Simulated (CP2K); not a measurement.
# Ethynylcyclopropane: bond lengths and angles

Ethynylcyclopropane (C₅H₆), its geometry optimised with PBE in CP2K. Hydrogen atoms carry no label.

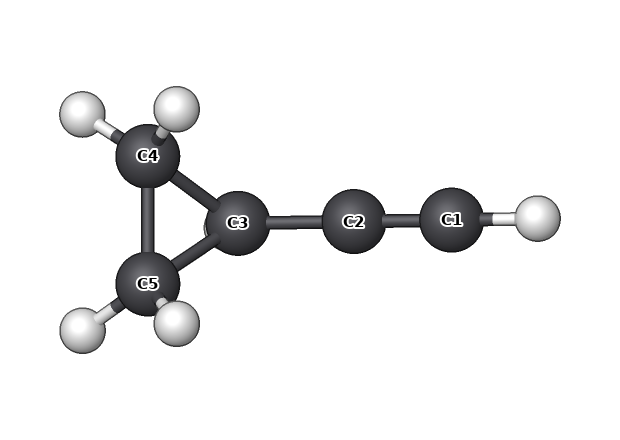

The atoms other than hydrogen don't lie in one plane. Among the bonds without hydrogen the shortest is a C–C bond with 1.214 Å, the longest a C–C bond with 1.526 Å. As a rule a carbon–carbon single bond measures about 1.54 Å, a double bond 1.34 Å and a triple bond 1.20 Å, so the lengths tell the bonds apart.

| bond | length (Å) |
| --- | --- |
| C1–C2 | 1.214 |
| C2–C3 | 1.436 |
| C3–C4 | 1.526 |
| C3–C5 | 1.526 |
| C4–C5 | 1.503 |

```
   angle  degrees
C1–C2–C3    179.4
C2–C3–C4    119.8
C2–C3–C5    119.8
C4–C3–C5     59.0
C3–C4–C5     60.5
C3–C5–C4     60.5
```

The run (CP2K, relaxation, PBE, C5H6, 11 atoms, basis TZV2P-MOLOPT) took 1.9 min on 2 threads of Arm Neoverse V1, shared host.
